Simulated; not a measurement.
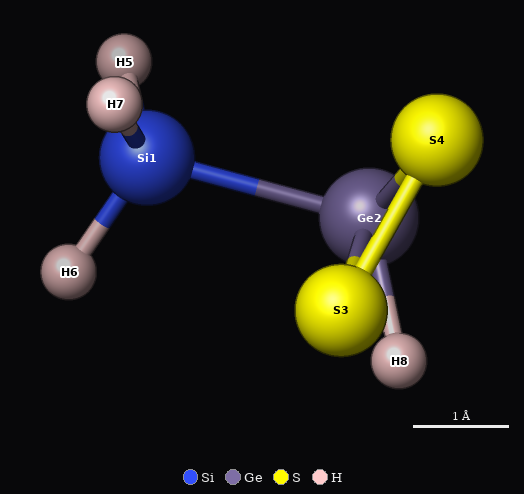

Fig. 1: The starting structure (ball-and-stick view, seen at a tilt; atoms are numbered from 1 in the order of the input). Sticks mark near contacts. Bond lengths as drawn: Ge–H 1.65 Å, Ge–S 2.28 to 2.48 Å, Ge–Si 2.42 Å, H–Si 1.48 to 1.49 Å and S–S 2.07 Å.

Molecular dynamics, with input and output: GeSiH4S2 (part 1 of 5)

- system: GeSiH4S2
- method: RKS CAM-B3LYP-D4/def2-SVP

It belongs to a series of runs on one base structure; here: dynamics from the highest image of the converged band. Figures and captions count atoms from 1; the log counts them from 0 in places.

### The program's output
```
Engine: dft, x86_64-unknown-linux-gnu
Functional definition: CAM-B3LYP
  parameter alpha = 0.19
  parameter beta = 0.46
  parameter omega = 0.33/bohr
  parameter ac = 0.81
  exchange = (1 - alpha - beta)*b88_x + beta*b88_x_sr(omega) + alpha*exact_x + beta*exact_x_lr(omega)
  correlation = (1 - ac)*vwn5_c + ac*lyp_c
1079 factors; integrals over basis functions are off by at most 3.9e-4 eV
383 factors; integrals over basis functions are off by at most 6.9e-7 eV
mean field evaluation 1: about -86117.2806 eV, gradient 1.7e1 eV
mean field evaluation 2: about -86117.3027 eV, gradient 1.9e1 eV
mean field evaluation 4: about -86117.9685 eV, gradient 1.4e0 eV
mean field evaluation 8: about -86117.9751 eV, gradient 4.4e-2 eV
mean field evaluation 16: about -86117.9751 eV, gradient 7.8e-5 eV
mean field -86117.97511182 eV, -3164.7772124995 hartree, gradient 2.8e-5 eV, S^2 0.000000; 0 other end points of the search recorded, 0 dependent functions left out
the calculation of the forces begins
reference -86117.97523105 eV, -3164.7772168811 hartree; 41, 41 occupied and 65, 65 virtual orbitals, 1079 factors
md step     0: t =     0.00 fs  T =   300.0 K  F+E_penalty+E_count = -86118.22260852 eV  E_kin = 0.232668 eV  conserved = -86117.98994053 eV  (29 SCF iters)
these checks for a lower state are left out or cut short: starts, cluster_reference, orbital_swaps, neighbouring_geometries, increment
1079 factors; integrals over basis functions are off by at most 4.0e-4 eV
383 factors; integrals over basis functions are off by at most 7.0e-7 eV
mean field -86117.97262920 eV, -3164.7771212647 hartree, gradient 6.9e-6 eV, S^2 0.000000; 0 other end points of the search recorded, 0 dependent functions left out
the calculation of the forces begins
reference -86117.97274838 eV, -3164.7771256444 hartree; 41, 41 occupied and 65, 65 virtual orbitals, 1079 factors
md step     1: t =     0.50 fs  T =   296.9 K  F+E_penalty+E_count = -86118.22017608 eV  E_kin = 0.230272 eV  conserved = -86117.98990405 eV  (33 SCF iters)
[... from here on the SCF iterations and repeated set-up lines of each step are left out, up to the last step ...]
md step     2: t =     1.00 fs  T =   288.2 K  F+E_penalty+E_count = -86118.21336404 eV  E_kin = 0.223535 eV  conserved = -86117.98982899 eV  (34 SCF iters)
md step     3: t =     1.50 fs  T =   275.4 K  F+E_penalty+E_count = -86118.20332443 eV  E_kin = 0.213596 eV  conserved = -86117.98972828 eV  (34 SCF iters)
md step     4: t =     2.00 fs  T =   260.5 K  F+E_penalty+E_count = -86118.19161535 eV  E_kin = 0.201995 eV  conserved = -86117.98961986 eV  (31 SCF iters)
md step     5: t =     2.50 fs  T =   245.5 K  F+E_penalty+E_count = -86118.17992531 eV  E_kin = 0.190404 eV  conserved = -86117.98952130 eV  (31 SCF iters)
md step     6: t =     3.00 fs  T =   232.5 K  F+E_penalty+E_count = -86118.16979763 eV  E_kin = 0.180350 eV  conserved = -86117.98944730 eV  (31 SCF iters)
md step     7: t =     3.50 fs  T =   223.0 K  F+E_penalty+E_count = -86118.16239488 eV  E_kin = 0.172987 eV  conserved = -86117.98940780 eV  (31 SCF iters)
md step     8: t =     4.00 fs  T =   217.8 K  F+E_penalty+E_count = -86118.15833910 eV  E_kin = 0.168932 eV  conserved = -86117.98940669 eV  (31 SCF iters)
md step     9: t =     4.50 fs  T =   216.9 K  F+E_penalty+E_count = -86118.15765063 eV  E_kin = 0.168209 eV  conserved = -86117.98944135 eV  (31 SCF iters)
md step    10: t =     5.00 fs  T =   219.6 K  F+E_penalty+E_count = -86118.15979014 eV  E_kin = 0.170287 eV  conserved = -86117.98950332 eV  (31 SCF iters)
md step    11: t =     5.50 fs  T =   224.6 K  F+E_penalty+E_count = -86118.16378945 eV  E_kin = 0.174209 eV  conserved = -86117.98958008 eV  (31 SCF iters)
md step    12: t =     6.00 fs  T =   230.5 K  F+E_penalty+E_count = -86118.16844411 eV  E_kin = 0.178786 eV  conserved = -86117.98965798 eV  (31 SCF iters)
md step    13: t =     6.50 fs  T =   235.7 K  F+E_penalty+E_count = -86118.17253288 eV  E_kin = 0.182809 eV  conserved = -86117.98972375 eV  (37 SCF iters)
md step    14: t =     7.00 fs  T =   238.9 K  F+E_penalty+E_count = -86118.17503489 eV  E_kin = 0.185271 eV  conserved = -86117.98976416 eV  (37 SCF iters)
md step    15: t =     7.50 fs  T =   239.3 K  F+E_penalty+E_count = -86118.17532859 eV  E_kin = 0.185558 eV  conserved = -86117.98977097 eV  (35 SCF iters)
md step    16: t =     8.00 fs  T =   236.7 K  F+E_penalty+E_count = -86118.17333993 eV  E_kin = 0.183602 eV  conserved = -86117.98973771 eV  (36 SCF iters)
md step    17: t =     8.50 fs  T =   232.1 K  F+E_penalty+E_count = -86118.16963617 eV  E_kin = 0.179971 eV  conserved = -86117.98966484 eV  (32 SCF iters)
md step    18: t =     9.00 fs  T =   226.8 K  F+E_penalty+E_count = -86118.16542570 eV  E_kin = 0.175869 eV  conserved = -86117.98955635 eV  (35 SCF iters)
md step    19: t =     9.50 fs  T =   223.1 K  F+E_penalty+E_count = -86118.16246033 eV  E_kin = 0.173033 eV  conserved = -86117.98942715 eV  (36 SCF iters)
md step    20: t =    10.00 fs  T =   223.7 K  F+E_penalty+E_count = -86118.16280754 eV  E_kin = 0.173510 eV  conserved = -86117.98929780 eV  (36 SCF iters)
md step    21: t =    10.50 fs  T =   231.2 K  F+E_penalty+E_count = -86118.16852845 eV  E_kin = 0.179336 eV  conserved = -86117.98919212 eV  (35 SCF iters)
md step    22: t =    11.00 fs  T =   247.8 K  F+E_penalty+E_count = -86118.18131117 eV  E_kin = 0.192180 eV  conserved = -86117.98913117 eV  (36 SCF iters)
md step    23: t =    11.50 fs  T =   274.7 K  F+E_penalty+E_count = -86118.20214809 eV  E_kin = 0.213019 eV  conserved = -86117.98912909 eV  (36 SCF iters)
md step    24: t =    12.00 fs  T =   312.0 K  F+E_penalty+E_count = -86118.23113349 eV  E_kin = 0.241945 eV  conserved = -86117.98918828 eV  (36 SCF iters)
md step    25: t =    12.50 fs  T =   358.6 K  F+E_penalty+E_count = -86118.26742917 eV  E_kin = 0.278125 eV  conserved = -86117.98930401 eV  (34 SCF iters)
md step    26: t =    13.00 fs  T =   412.5 K  F+E_penalty+E_count = -86118.30936236 eV  E_kin = 0.319894 eV  conserved = -86117.98946814 eV  (34 SCF iters)
md step    27: t =    13.50 fs  T =   470.5 K  F+E_penalty+E_count = -86118.35458002 eV  E_kin = 0.364913 eV  conserved = -86117.98966690 eV  (34 SCF iters, 3 dispersion substeps)
md step    28: t =    14.00 fs  T =   529.0 K  F+E_penalty+E_count = -86118.40018057 eV  E_kin = 0.410271 eV  conserved = -86117.98990924 eV  (34 SCF iters, 3 dispersion substeps)
md step    29: t =    14.50 fs  T =   583.5 K  F+E_penalty+E_count = -86118.44276201 eV  E_kin = 0.452561 eV  conserved = -86117.99020062 eV  (34 SCF iters, 3 dispersion substeps)
md step    30: t =    15.00 fs  T =   629.1 K  F+E_penalty+E_count = -86118.47844272 eV  E_kin = 0.487905 eV  conserved = -86117.99053752 eV  (34 SCF iters, 3 dispersion substeps)
md step    31: t =    15.50 fs  T =   660.3 K  F+E_penalty+E_count = -86118.50299935 eV  E_kin = 0.512113 eV  conserved = -86117.99088647 eV  (34 SCF iters, 3 dispersion substeps)
md step    32: t =    16.00 fs  T =   672.1 K  F+E_penalty+E_count = -86118.51242928 eV  E_kin = 0.521277 eV  conserved = -86117.99115194 eV  (33 SCF iters, 3 dispersion substeps)
md step    33: t =    16.50 fs  T =   661.6 K  F+E_penalty+E_count = -86118.50432254 eV  E_kin = 0.513143 eV  conserved = -86117.99117936 eV  (33 SCF iters, 3 dispersion substeps)
md step    34: t =    17.00 fs  T =   630.8 K  F+E_penalty+E_count = -86118.48004661 eV  E_kin = 0.489243 eV  conserved = -86117.99080358 eV  (34 SCF iters, 3 dispersion substeps)
md step    35: t =    17.50 fs  T =   589.2 K  F+E_penalty+E_count = -86118.44691547 eV  E_kin = 0.456932 eV  conserved = -86117.98998303 eV  (33 SCF iters, 3 dispersion substeps)
md step    36: t =    18.00 fs  T =   553.7 K  F+E_penalty+E_count = -86118.41840764 eV  E_kin = 0.429458 eV  conserved = -86117.98895005 eV  (30 SCF iters, 3 dispersion substeps)
md step    37: t =    18.50 fs  T =   544.5 K  F+E_penalty+E_count = -86118.41045993 eV  E_kin = 0.422261 eV  conserved = -86117.98819885 eV  (33 SCF iters, 3 dispersion substeps)
md step    38: t =    19.00 fs  T =   575.1 K  F+E_penalty+E_count = -86118.43423629 eV  E_kin = 0.446036 eV  conserved = -86117.98819997 eV  (33 SCF iters, 3 dispersion substeps)
md step    39: t =    19.50 fs  T =   645.3 K  F+E_penalty+E_count = -86118.48950876 eV  E_kin = 0.500484 eV  conserved = -86117.98902522 eV  (33 SCF iters, 3 dispersion substeps)
md step    40: t =    20.00 fs  T =   739.5 K  F+E_penalty+E_count = -86118.56377493 eV  E_kin = 0.573501 eV  conserved = -86117.99027372 eV  (34 SCF iters, 3 dispersion substeps)
md step    41: t =    20.50 fs  T =   833.8 K  F+E_penalty+E_count = -86118.63806449 eV  E_kin = 0.646679 eV  conserved = -86117.99138580 eV  (33 SCF iters, 3 dispersion substeps)
md step    42: t =    21.00 fs  T =   906.6 K  F+E_penalty+E_count = -86118.69511775 eV  E_kin = 0.703116 eV  conserved = -86117.99200184 eV  (33 SCF iters, 3 dispersion substeps)
md step    43: t =    21.50 fs  T =   944.8 K  F+E_penalty+E_count = -86118.72485300 eV  E_kin = 0.732778 eV  conserved = -86117.99207471 eV  (34 SCF iters, 3 dispersion substeps)
md step    44: t =    22.00 fs  T =   945.9 K  F+E_penalty+E_count = -86118.72537151 eV  E_kin = 0.733617 eV  conserved = -86117.99175440 eV  (33 SCF iters, 3 dispersion substeps)
md step    45: t =    22.50 fs  T =   915.1 K  F+E_penalty+E_count = -86118.70095618 eV  E_kin = 0.709723 eV  conserved = -86117.99123364 eV  (33 SCF iters, 3 dispersion substeps)
md step    46: t =    23.00 fs  T =   862.1 K  F+E_penalty+E_count = -86118.65927130 eV  E_kin = 0.668612 eV  conserved = -86117.99065881 eV  (33 SCF iters, 3 dispersion substeps)
md step    47: t =    23.50 fs  T =   798.1 K  F+E_penalty+E_count = -86118.60910503 eV  E_kin = 0.618990 eV  conserved = -86117.99011489 eV  (34 SCF iters, 3 dispersion substeps)
md step    48: t =    24.00 fs  T =   734.1 K  F+E_penalty+E_count = -86118.55897555 eV  E_kin = 0.569333 eV  conserved = -86117.98964235 eV  (33 SCF iters, 3 dispersion substeps)
md step    49: t =    24.50 fs  T =   679.7 K  F+E_penalty+E_count = -86118.51640683 eV  E_kin = 0.527146 eV  conserved = -86117.98926043 eV  (33 SCF iters, 3 dispersion substeps)
md step    50: t =    25.00 fs  T =   642.9 K  F+E_penalty+E_count = -86118.48755785 eV  E_kin = 0.498577 eV  conserved = -86117.98898048 eV  (33 SCF iters, 3 dispersion substeps)
md step    51: t =    25.50 fs  T =   629.4 K  F+E_penalty+E_count = -86118.47698215 eV  E_kin = 0.488168 eV  conserved = -86117.98881393 eV  (33 SCF iters, 3 dispersion substeps)
md step    52: t =    26.00 fs  T =   642.9 K  F+E_penalty+E_count = -86118.48741271 eV  E_kin = 0.498641 eV  conserved = -86117.98877168 eV  (33 SCF iters, 3 dispersion substeps)
md step    53: t =    26.50 fs  T =   684.3 K  F+E_penalty+E_count = -86118.51957497 eV  E_kin = 0.530714 eV  conserved = -86117.98886054 eV  (31 SCF iters, 3 dispersion substeps)
md step    54: t =    27.00 fs  T =   751.7 K  F+E_penalty+E_count = -86118.57207409 eV  E_kin = 0.582992 eV  conserved = -86117.98908166 eV  (32 SCF iters, 3 dispersion substeps)
md step    55: t =    27.50 fs  T =   840.6 K  F+E_penalty+E_count = -86118.64139063 eV  E_kin = 0.651962 eV  conserved = -86117.98942833 eV  (29 SCF iters, 3 dispersion substeps)
md step    56: t =    28.00 fs  T =   944.0 K  F+E_penalty+E_count = -86118.72200290 eV  E_kin = 0.732116 eV  conserved = -86117.98988695 eV  (33 SCF iters, 3 dispersion substeps)
md step    57: t =    28.50 fs  T =  1052.4 K  F+E_penalty+E_count = -86118.80663868 eV  E_kin = 0.816208 eV  conserved = -86117.99043020 eV  (34 SCF iters, 3 dispersion substeps)
md step    58: t =    29.00 fs  T =  1154.9 K  F+E_penalty+E_count = -86118.88673297 eV  E_kin = 0.895724 eV  conserved = -86117.99100894 eV  (34 SCF iters, 3 dispersion substeps)
md step    59: t =    29.50 fs  T =  1240.0 K  F+E_penalty+E_count = -86118.95325368 eV  E_kin = 0.961723 eV  conserved = -86117.99153025 eV  (34 SCF iters, 3 dispersion substeps)
md step    60: t =    30.00 fs  T =  1297.5 K  F+E_penalty+E_count = -86118.99816928 eV  E_kin = 1.006325 eV  conserved = -86117.99184408 eV  (33 SCF iters, 3 dispersion substeps)
md step    61: t =    30.50 fs  T =  1321.6 K  F+E_penalty+E_count = -86119.01670998 eV  E_kin = 1.024946 eV  conserved = -86117.99176445 eV  (34 SCF iters, 3 dispersion substeps)
md step    62: t =    31.00 fs  T =  1313.7 K  F+E_penalty+E_count = -86119.01004420 eV  E_kin = 1.018885 eV  conserved = -86117.99115889 eV  (34 SCF iters, 3 dispersion substeps)
md step    63: t =    31.50 fs  T =  1285.4 K  F+E_penalty+E_count = -86118.98701709 eV  E_kin = 0.996911 eV  conserved = -86117.99010654 eV  (34 SCF iters, 3 dispersion substeps)
md step    64: t =    32.00 fs  T =  1255.6 K  F+E_penalty+E_count = -86118.96278491 eV  E_kin = 0.973786 eV  conserved = -86117.98899917 eV  (33 SCF iters, 3 dispersion substeps)
md step    65: t =    32.50 fs  T =  1243.9 K  F+E_penalty+E_count = -86118.95312284 eV  E_kin = 0.964723 eV  conserved = -86117.98839978 eV  (33 SCF iters, 3 dispersion substeps)
md step    66: t =    33.00 fs  T =  1260.9 K  F+E_penalty+E_count = -86118.96653656 eV  E_kin = 0.977876 eV  conserved = -86117.98866099 eV  (33 SCF iters, 3 dispersion substeps)
md step    67: t =    33.50 fs  T =  1302.0 K  F+E_penalty+E_count = -86118.99941161 eV  E_kin = 1.009777 eV  conserved = -86117.98963463 eV  (33 SCF iters, 3 dispersion substeps)
md step    68: t =    34.00 fs  T =  1350.3 K  F+E_penalty+E_count = -86119.03806584 eV  E_kin = 1.047270 eV  conserved = -86117.99079599 eV  (33 SCF iters, 3 dispersion substeps)
md step    69: t =    34.50 fs  T =  1385.3 K  F+E_penalty+E_count = -86119.06603715 eV  E_kin = 1.074393 eV  conserved = -86117.99164402 eV  (32 SCF iters, 3 dispersion substeps)
md step    70: t =    35.00 fs  T =  1391.6 K  F+E_penalty+E_count = -86119.07121007 eV  E_kin = 1.079241 eV  conserved = -86117.99196899 eV  (32 SCF iters, 3 dispersion substeps)
md step    71: t =    35.50 fs  T =  1363.1 K  F+E_penalty+E_count = -86119.04897910 eV  E_kin = 1.057140 eV  conserved = -86117.99183861 eV  (32 SCF iters, 3 dispersion substeps)
md step    72: t =    36.00 fs  T =  1302.3 K  F+E_penalty+E_count = -86119.00146570 eV  E_kin = 1.010028 eV  conserved = -86117.99143756 eV  (32 SCF iters, 3 dispersion substeps)
md step    73: t =    36.50 fs  T =  1217.2 K  F+E_penalty+E_count = -86118.93491621 eV  E_kin = 0.943977 eV  conserved = -86117.99093918 eV  (28 SCF iters, 3 dispersion substeps)
md step    74: t =    37.00 fs  T =  1117.5 K  F+E_penalty+E_count = -86118.85715846 eV  E_kin = 0.866706 eV  conserved = -86117.99045218 eV  (32 SCF iters, 3 dispersion substeps)
md step    75: t =    37.50 fs  T =  1013.3 K  F+E_penalty+E_count = -86118.77593503 eV  E_kin = 0.785908 eV  conserved = -86117.99002721 eV  (32 SCF iters, 3 dispersion substeps)
md step    76: t =    38.00 fs  T =   913.4 K  F+E_penalty+E_count = -86118.69810441 eV  E_kin = 0.708431 eV  conserved = -86117.98967320 eV  (33 SCF iters, 3 dispersion substeps)
md step    77: t =    38.50 fs  T =   825.3 K  F+E_penalty+E_count = -86118.62942326 eV  E_kin = 0.640035 eV  conserved = -86117.98938826 eV  (34 SCF iters, 3 dispersion substeps)
md step    78: t =    39.00 fs  T =   754.8 K  F+E_penalty+E_count = -86118.57454747 eV  E_kin = 0.585379 eV  conserved = -86117.98916854 eV  (33 SCF iters, 3 dispersion substeps)
md step    79: t =    39.50 fs  T =   706.6 K  F+E_penalty+E_count = -86118.53703314 eV  E_kin = 0.548009 eV  conserved = -86117.98902370 eV  (33 SCF iters, 3 dispersion substeps)
md step    80: t =    40.00 fs  T =   683.6 K  F+E_penalty+E_count = -86118.51917244 eV  E_kin = 0.530195 eV  conserved = -86117.98897695 eV  (34 SCF iters, 3 dispersion substeps)
md step    81: t =    40.50 fs  T =   686.7 K  F+E_penalty+E_count = -86118.52163078 eV  E_kin = 0.532567 eV  conserved = -86117.98906342 eV  (33 SCF iters, 3 dispersion substeps)
md step    82: t =    41.00 fs  T =   713.8 K  F+E_penalty+E_count = -86118.54291918 eV  E_kin = 0.553596 eV  conserved = -86117.98932348 eV  (34 SCF iters, 3 dispersion substeps)
md step    83: t =    41.50 fs  T =   759.5 K  F+E_penalty+E_count = -86118.57881642 eV  E_kin = 0.589026 eV  conserved = -86117.98979000 eV  (33 SCF iters, 3 dispersion substeps)
md step    84: t =    42.00 fs  T =   814.2 K  F+E_penalty+E_count = -86118.62193551 eV  E_kin = 0.631463 eV  conserved = -86117.99047278 eV  (33 SCF iters, 3 dispersion substeps)
md step    85: t =    42.50 fs  T =   864.4 K  F+E_penalty+E_count = -86118.66171092 eV  E_kin = 0.670383 eV  conserved = -86117.99132829 eV  (33 SCF iters, 3 dispersion substeps)
md step    86: t =    43.00 fs  T =   893.6 K  F+E_penalty+E_count = -86118.68524305 eV  E_kin = 0.693022 eV  conserved = -86117.99222112 eV  (33 SCF iters, 3 dispersion substeps)
md step    87: t =    43.50 fs  T =   885.4 K  F+E_penalty+E_count = -86118.67956782 eV  E_kin = 0.686682 eV  conserved = -86117.99288594 eV  (33 SCF iters, 3 dispersion substeps)
md step    88: t =    44.00 fs  T =   828.9 K  F+E_penalty+E_count = -86118.63581935 eV  E_kin = 0.642875 eV  conserved = -86117.99294409 eV  (33 SCF iters, 3 dispersion substeps)
md step    89: t =    44.50 fs  T =   725.6 K  F+E_penalty+E_count = -86118.55484279 eV  E_kin = 0.562779 eV  conserved = -86117.99206352 eV  (33 SCF iters, 3 dispersion substeps)
md step    90: t =    45.00 fs  T =   594.9 K  F+E_penalty+E_count = -86118.45166659 eV  E_kin = 0.461366 eV  conserved = -86117.99030093 eV  (29 SCF iters, 3 dispersion substeps)
md step    91: t =    45.50 fs  T =   471.4 K  F+E_penalty+E_count = -86118.35396588 eV  E_kin = 0.365599 eV  conserved = -86117.98836639 eV  (32 SCF iters, 3 dispersion substeps)
md step    92: t =    46.00 fs  T =   391.7 K  F+E_penalty+E_count = -86118.29116357 eV  E_kin = 0.303816 eV  conserved = -86117.98734720 eV  (33 SCF iters, 3 dispersion substeps)
md step    93: t =    46.50 fs  T =   374.9 K  F+E_penalty+E_count = -86118.27860685 eV  E_kin = 0.290755 eV  conserved = -86117.98785198 eV  (33 SCF iters, 3 dispersion substeps)
md step    94: t =    47.00 fs  T =   411.8 K  F+E_penalty+E_count = -86118.30883719 eV  E_kin = 0.319393 eV  conserved = -86117.98944414 eV  (33 SCF iters, 3 dispersion substeps)
md step    95: t =    47.50 fs  T =   472.7 K  F+E_penalty+E_count = -86118.35766594 eV  E_kin = 0.366581 eV  conserved = -86117.99108537 eV  (34 SCF iters, 3 dispersion substeps)
md step    96: t =    48.00 fs  T =   524.9 K  F+E_penalty+E_count = -86118.39913360 eV  E_kin = 0.407124 eV  conserved = -86117.99201001 eV  (34 SCF iters, 3 dispersion substeps)
md step    97: t =    48.50 fs  T =   548.1 K  F+E_penalty+E_count = -86118.41720246 eV  E_kin = 0.425115 eV  conserved = -86117.99208736 eV  (34 SCF iters, 3 dispersion substeps)
md step    98: t =    49.00 fs  T =   537.5 K  F+E_penalty+E_count = -86118.40849514 eV  E_kin = 0.416895 eV  conserved = -86117.99160014 eV  (34 SCF iters, 3 dispersion substeps)
md step    99: t =    49.50 fs  T =   500.0 K  F+E_penalty+E_count = -86118.37867120 eV  E_kin = 0.387769 eV  conserved = -86117.99090265 eV  (34 SCF iters, 3 dispersion substeps)
md step   100: t =    50.00 fs  T =   447.5 K  F+E_penalty+E_count = -86118.33728667 eV  E_kin = 0.347048 eV  conserved = -86117.99023862 eV  (34 SCF iters, 3 dispersion substeps)
md step   101: t =    50.50 fs  T =   392.3 K  F+E_penalty+E_count = -86118.29398955 eV  E_kin = 0.304270 eV  conserved = -86117.98971948 eV  (35 SCF iters, 3 dispersion substeps)
md step   102: t =    51.00 fs  T =   344.6 K  F+E_penalty+E_count = -86118.25660494 eV  E_kin = 0.267237 eV  conserved = -86117.98936779 eV  (35 SCF iters, 3 dispersion substeps)
md step   103: t =    51.50 fs  T =   311.3 K  F+E_penalty+E_count = -86118.23059551 eV  E_kin = 0.241432 eV  conserved = -86117.98916327 eV  (35 SCF iters, 3 dispersion substeps)
md step   104: t =    52.00 fs  T =   296.8 K  F+E_penalty+E_count = -86118.21923061 eV  E_kin = 0.230157 eV  conserved = -86117.98907394 eV  (35 SCF iters, 3 dispersion substeps)
md step   105: t =    52.50 fs  T =   302.9 K  F+E_penalty+E_count = -86118.22397416 eV  E_kin = 0.234896 eV  conserved = -86117.98907841 eV  (35 SCF iters, 3 dispersion substeps)
md step   106: t =    53.00 fs  T =   329.6 K  F+E_penalty+E_count = -86118.24478741 eV  E_kin = 0.255617 eV  conserved = -86117.98917023 eV  (36 SCF iters, 3 dispersion substeps)
md step   107: t =    53.50 fs  T =   375.0 K  F+E_penalty+E_count = -86118.28021877 eV  E_kin = 0.290858 eV  conserved = -86117.98936094 eV  (30 SCF iters, 3 dispersion substeps)
md step   108: t =    54.00 fs  T =   435.3 K  F+E_penalty+E_count = -86118.32724210 eV  E_kin = 0.337564 eV  conserved = -86117.98967771 eV  (35 SCF iters, 3 dispersion substeps)
md step   109: t =    54.50 fs  T =   503.8 K  F+E_penalty+E_count = -86118.38091053 eV  E_kin = 0.390763 eV  conserved = -86117.99014776 eV  (36 SCF iters, 3 dispersion substeps)
md step   110: t =    55.00 fs  T =   571.6 K  F+E_penalty+E_count = -86118.43405625 eV  E_kin = 0.443285 eV  conserved = -86117.99077091 eV  (35 SCF iters, 3 dispersion substeps)
```

Cost: the CAM-B3LYP-D4/def2-SVP dynamics run behind this (8 atoms in its input) took 9.8 min of wall time on 2 threads of Intel Xeon Platinum 8488C (Sapphire Rapids), with a peak memory of 0.34 GiB. Command: `dft run input.yaml --threads 2 --pin off --max-ram 3072MiB --backend cpu --events-out ev --progress --plain --runs-dir out`. The host was shared, so the time is rough. The program was a development build.
